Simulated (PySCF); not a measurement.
# C₂H₉AsOSi₂: electronic excitations at several levels of theory

How much do the electronic excitations of C₂H₉AsOSi₂ (`C=C[Si@@H]([AsH2])O[SiH3]`) depend on the level of theory, and what does each level cost?

Computed with PySCF 2.14.0, with density-fitted response routines of our own, on a single molecule in the gas phase. Atoms count from 0, in the outputs and in this text.

## Step 1: Starting geometry

15 atoms, charge 0, multiplicity 1; geometry from: GFN2-xTB.

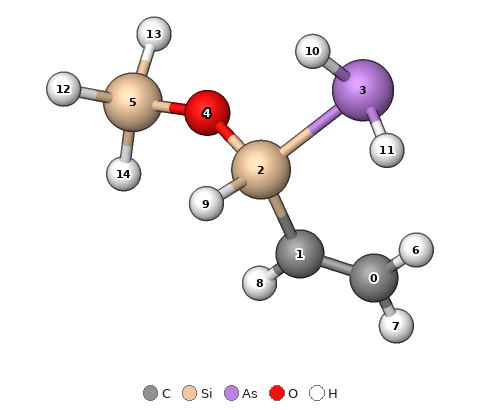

As it starts; carbon grey, silicon light orange, arsenic purple, oxygen red, hydrogen white, atoms numbered; sticks join atoms by distance.

## Step 2: Optimising the geometry at PBE0-D3(BJ)/def2-SVP

The job: settings as JSON, then the geometry in Å.

```
{"job": {"xc": "PBE0", "basis": "def2-SVP", "d3": "d3bj", "grid": 1, "kind": "geom"}, "charge": 0, "multiplicity": 1}
C      2.557970    -0.528419    -0.516797
C      1.347957    -0.804047    -0.060396
Si     0.010364     0.508483     0.192672
As     0.480739     2.409938    -1.043888
O     -1.398470    -0.055209    -0.414410
Si    -2.555527    -1.186505    -0.424319
H      2.842804     0.488182    -0.765123
H      3.321634    -1.276674    -0.665945
H      1.100300    -1.832810     0.171818
H     -0.203558     0.638044     1.647728
H     -0.491617     3.247736    -0.269707
H      1.558535     2.818767    -0.076075
H     -3.497524    -0.846679     0.640662
H     -3.131777    -1.078558    -1.760983
H     -1.946245    -2.494260    -0.182803
```

Standard output:

```text
step   0  E = -2970.49831759  max force = 0.017004
step   1  E = -2970.50576532  max force = 0.003490
step   2  E = -2970.50591516  max force = 0.001064
step   3  E = -2970.50595896  max force = 0.000891
step   4  E = -2970.50601681  max force = 0.001216
step   5  E = -2970.50612234  max force = 0.001744
step   6  E = -2970.50626886  max force = 0.002177
step   7  E = -2970.50639297  max force = 0.001772
step   8  E = -2970.50653155  max force = 0.001503
step   9  E = -2970.50655936  max force = 0.000563
step  10  E = -2970.50656198  max force = 0.000417
optimisation converged
```

Wall time 2.3 min (1 thread, shared host).

Along the way:

```csv
step,energy from step 0 (eV),largest force component (eV/Å)
0,0.0000,0.8744
1,-0.2027,0.1795
2,-0.2067,0.0547
3,-0.2079,0.0458
4,-0.2095,0.0625
5,-0.2124,0.0897
6,-0.2164,0.1119
7,-0.2197,0.0911
8,-0.2235,0.0773
9,-0.2243,0.0290
10,-0.2243,0.0214
```

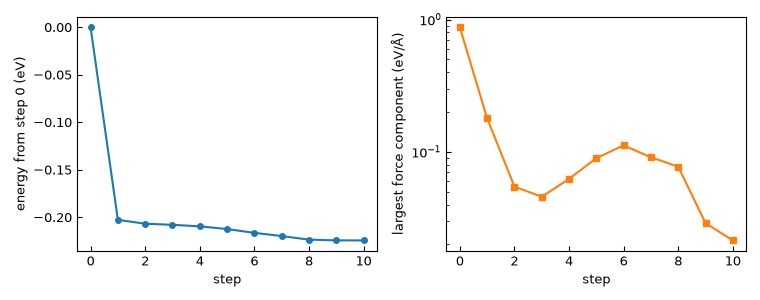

Energy and force, step by step.

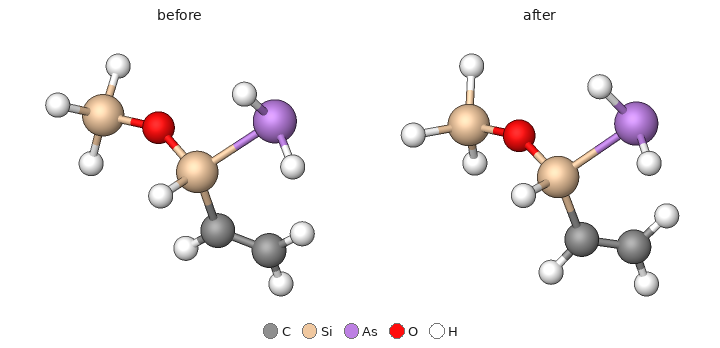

The geometry before (left) and after (right).

Distances of close pairs at the start and the end, largest changes first:

```csv
bond,before (Å),after (Å),change (Å)
Si2–As3,2.316,2.365,+0.048
O4–Si5,1.618,1.652,+0.034
Si5–H12,1.462,1.494,+0.033
Si5–H14,1.463,1.495,+0.032
Si5–H13,1.460,1.490,+0.031
Si2–O4,1.634,1.660,+0.025
As3–H10,1.499,1.524,+0.025
C1–Si2,1.891,1.868,-0.023
```

The next job starts from the end point, and lists it.

```csv
at the end point,value
point group (found at 0.08 Å tolerance),C1
"rotational constants (GHz, main isotopes)","1.899, 0.808, 0.619"
dipole moment (D),1.20
```

## Step 3: Excited states and response: CAM-B3LYP/def2-SVPD

The job: settings as JSON, then the geometry in Å.

```
{"job": {"kind": "uv", "xc": "CAM-B3LYP", "basis": "def2-SVPD", "ip": true}, "charge": 0, "multiplicity": 1}
C      2.471769    -0.457722    -0.668181
C      1.461098    -0.603746     0.196432
Si     0.005257     0.560652     0.310001
As     0.436810     2.500077    -0.972154
O     -1.357501    -0.132346    -0.335746
Si    -2.403766    -1.396611    -0.528903
H      2.508978     0.374676    -1.381770
H      3.310950    -1.161165    -0.711020
H      1.489073    -1.464797     0.879078
H     -0.270209     0.866145     1.747630
H     -0.804232     3.182660    -0.410025
H      1.331135     3.078623     0.120680
H     -3.175969    -1.625301     0.729959
H     -3.349407    -1.067725    -1.632992
H     -1.657670    -2.645992    -0.869871
```

With the program's defaults for keys left out, this is: TDDFT CAM-B3LYP/def2-SVPD, vertical, gas phase, core orbitals frozen in the response.

Standard output:

```text
coarse grid: 57944 points
cycle   1  E = -2971.1512216002  dE = -4.350e-01  |g| = 7.574e-01  |ddm| = 5.290e+00
cycle   2  E = -2971.0517656666  dE =  9.946e-02  |g| = 1.063e+00  |ddm| = 1.970e+00
cycle   3  E = -2971.2615322016  dE = -2.098e-01  |g| = 8.824e-02  |ddm| = 1.092e+00
cycle   4  E = -2971.2631477391  dE = -1.616e-03  |g| = 2.958e-02  |ddm| = 1.946e-01
cycle   5  E = -2971.2633666199  dE = -2.189e-04  |g| = 5.493e-03  |ddm| = 5.900e-02
cycle   6  E = -2971.2633759463  dE = -9.326e-06  |g| = 1.441e-03  |ddm| = 1.287e-02
final grid: 118904 points
cycle   7  E = -2971.2633627836  dE = -4.269e-08  |g| = 1.773e-03  |ddm| = 6.585e-03
cycle   8  E = -2971.2633622323  dE =  5.513e-07  |g| = 2.318e-03  |ddm| = 5.211e-03
cycle   9  E = -2971.2633636347  dE = -1.402e-06  |g| = 9.797e-05  |ddm| = 2.755e-03
cycle  10  E = -2971.2633636378  dE = -3.174e-09  |g| = 2.689e-05  |ddm| = 2.243e-04
cycle  11  E = -2971.2633636383  dE = -5.161e-10  |g| = 1.235e-05  |ddm| = 1.233e-04
converged SCF energy = -2971.2633636383

Static polarisability (au): isotropic 112.914, principal 96.907 115.986 125.848

Singlet excitations
state   eV       nm        f      main configurations
  1   5.8134    213.3   0.00451   H->L 0.84
  2   6.3594    195.0   0.00492   H->L+2 0.53, H->L+4 0.15, H-2->L 0.11
  3   6.4156    193.3   0.00304   H-2->L 0.35, H->L+1 0.30, H->L+2 0.10
  4   6.5414    189.5   0.01429   H->L+1 0.47, H-2->L 0.17, H->L+4 0.09
  5   6.9106    179.4   0.26147   H-1->L 0.32, H->L+3 0.24, H->L+4 0.14
  6   7.0920    174.8   0.37146   H-1->L 0.56, H->L+2 0.11, H->L+3 0.09
  7   7.2515    171.0   0.06235   H-3->L 0.63, H-2->L 0.10
  8   7.4740    165.9   0.01928   H-4->L 0.13, H->L+4 0.09, H->L+5 0.09
  9   7.6508    162.1   0.00488   H-1->L+1 0.20, H-5->L 0.10
 10   7.6717    161.6   0.02531   H-1->L+1 0.30, H-1->L+2 0.19

Triplet excitations (Tamm-Dancoff, eV): 4.1893 5.4353 5.6611 5.6952
Vertical ionisation energy (delta-SCF) = 9.3179 eV
```

Run time: 3.7 min. Hardware: 1 thread, shared host.

Frontier orbitals and where they lie:

```csv
orbital,eV,atoms
HOMO−3,-10.00,"O4 29 %, As3 18 %, Si5 12 %"
HOMO−2,-9.80,"C1 20 %, As3 17 %, Si2 14 %"
HOMO−1,-9.59,"C1 37 %, C0 35 %, O4 6 %"
HOMO,-8.52,"As3 58 %, Si2 16 %, H9 6 %"
LUMO,0.19,"C0 28 %, C1 23 %, Si2 13 %"
LUMO+1,0.95,"As3 20 %, Si2 17 %, Si5 12 %"
LUMO+2,1.21,"As3 32 %, H10 12 %, Si2 11 %"
```

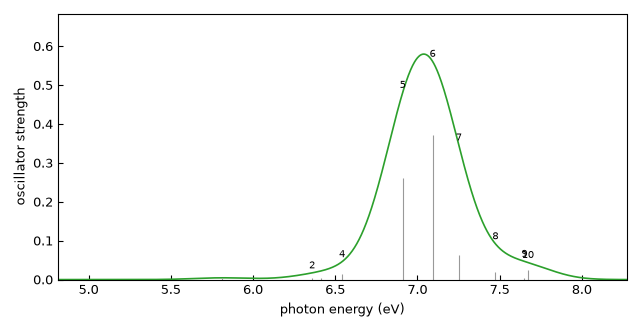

Absorption spectrum from the 10 singlet states computed; above the last one it falls off for lack of states. Lines are broadened to a width of 0.40 eV (Gaussian).

Further results of this job:

```csv
property,computed
dipole moment (D),1.16
polarisability (Å³),16.73
HOMO–LUMO gap (eV),8.71
−ε(HOMO) (eV),8.52
```

## Step 4: Excited states and response: wB97X-D/def2-SVPD

The job, as its differences from that of step 3:

```diff
@@ -1,2 +1,2 @@
-{"job": {"kind": "uv", "xc": "CAM-B3LYP", "basis": "def2-SVPD", "ip": true}, "charge": 0, "multiplicity": 1}
+{"job": {"kind": "uv", "xc": "wB97X-D", "basis": "def2-SVPD", "ip": true}, "charge": 0, "multiplicity": 1}
 C      2.471769    -0.457722    -0.668181
```

Level: TDDFT wB97X-D/def2-SVPD, vertical, gas phase, core orbitals frozen in the response.

Standard output:

```text
coarse grid: 57944 points
cycle   1  E = -2971.0968896702  dE = -4.554e-01  |g| = 7.396e-01  |ddm| = 5.182e+00
cycle   2  E = -2971.0423445548  dE =  5.455e-02  |g| = 9.417e-01  |ddm| = 1.891e+00
cycle   3  E = -2971.2066498432  dE = -1.643e-01  |g| = 7.014e-02  |ddm| = 9.663e-01
cycle   4  E = -2971.2078422728  dE = -1.192e-03  |g| = 2.583e-02  |ddm| = 1.933e-01
cycle   5  E = -2971.2080267233  dE = -1.845e-04  |g| = 4.922e-03  |ddm| = 6.634e-02
cycle   6  E = -2971.2080356211  dE = -8.898e-06  |g| = 1.675e-03  |ddm| = 1.731e-02
final grid: 118904 points
cycle   7  E = -2971.2079432387  dE = -2.709e-06  |g| = 1.957e-03  |ddm| = 2.142e-02
cycle   8  E = -2971.2079431174  dE =  1.213e-07  |g| = 2.195e-03  |ddm| = 7.115e-03
cycle   9  E = -2971.2079443591  dE = -1.242e-06  |g| = 1.385e-04  |ddm| = 2.815e-03
cycle  10  E = -2971.2079443674  dE = -8.385e-09  |g| = 5.453e-05  |ddm| = 5.055e-04
cycle  11  E = -2971.2079443693  dE = -1.853e-09  |g| = 2.283e-05  |ddm| = 2.770e-04
cycle  12  E = -2971.2079443694  dE = -1.437e-10  |g| = 7.339e-06  |ddm| = 6.427e-05
converged SCF energy = -2971.2079443694

Static polarisability (au): isotropic 113.366, principal 97.406 116.065 126.626

Singlet excitations
state   eV       nm        f      main configurations
  1   5.8418    212.2   0.00480   H->L 0.83
  2   6.3865    194.1   0.00470   H->L+2 0.48, H-2->L 0.24, H->L+4 0.10
  3   6.4640    191.8   0.00111   H-2->L 0.39, H->L+2 0.28, H->L 0.09
  4   6.6379    186.8   0.02011   H->L+1 0.66, H->L+5 0.08
  5   6.9378    178.7   0.27352   H-1->L 0.34, H->L+3 0.32, H->L+4 0.12
  6   7.1234    174.1   0.39195   H-1->L 0.52, H->L+3 0.17
  7   7.2830    170.2   0.06121   H-3->L 0.68
  8   7.5643    163.9   0.02108   H-4->L 0.17, H-2->L+1 0.08
  9   7.7198    160.6   0.00270   H-5->L 0.16, H->L+4 0.11, H->L+10 0.08
 10   7.8145    158.7   0.03464   H-1->L+1 0.40, H-1->L+2 0.32, H-1->L+6 0.08

Triplet excitations (Tamm-Dancoff, eV): 4.3175 5.5213 5.7638 5.7821
Vertical ionisation energy (delta-SCF) = 9.2891 eV
```

Wall time 3.4 min (1 thread, shared host).

This run: HOMO -9.05 eV, LUMO 0.86 eV; lowest singlet 5.84 eV.

(Continued in part 2 of 2.)
